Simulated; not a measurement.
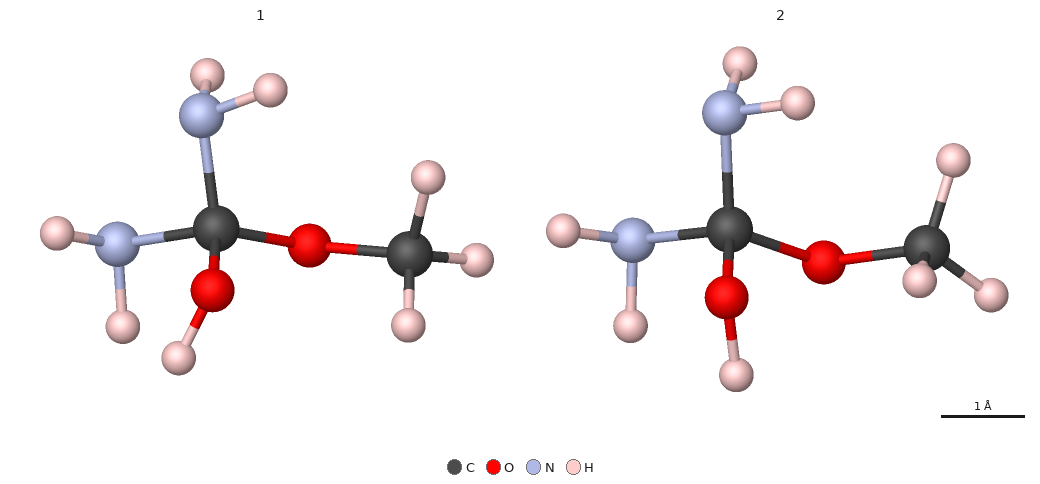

Two geometries of C2H8N2O2, drawn at one scale. One is the start of a relaxation, the other its converged end. The picture is a ball-and-stick view, seen face on.

The calculation used an electronic-structure code, RKS r2SCAN/STO-3G. Settings: no spin polarisation; force threshold 0.015 eV/Å; at most 40 steps.

Q: Which geometry has the lower energy?

A: Structure 2 is the relaxed one. The run was meant to prepare an end point of a later path (inversion) calculation, from a guessed geometry; whether the relaxed structure still is that end point isn't judged here. Over 10 accepted moves (11 points after the start) the energy falls by 175.2 kJ/mol. Largest force component: 5 eV/Å at the start, 0.008 eV/Å at the end. The line search rejected the trial step at point 10 of the run, counted from 0. An H atom moves most after the best rigid fit: 0.67 Å. By element the largest moves are H 0.67 Å, O 0.23 Å, N 0.19 Å, C 0.09 Å. Among the contacts that change: C–O 1.351 → 1.466 Å, C–N 1.412 → 1.508 Å, H–N 0.967 → 1.059 Å, C–O 1.381 → 1.471 Å. Bond angles that change, for instance: C–O–C 116.0° → 108.5°, H–N–H 110.2° → 102.7°, O–C–N 111.5° → 119.0°. Among other motions, groups turn about C–O by about 35°. The run took 20 s on 1 thread of AMD EPYC 9R45 96-Core Processor (Zen 5) (shared host), peak memory 0.17 GiB.

Limits of the set-up: STO-3G is a minimal basis, so the numbers are rough.
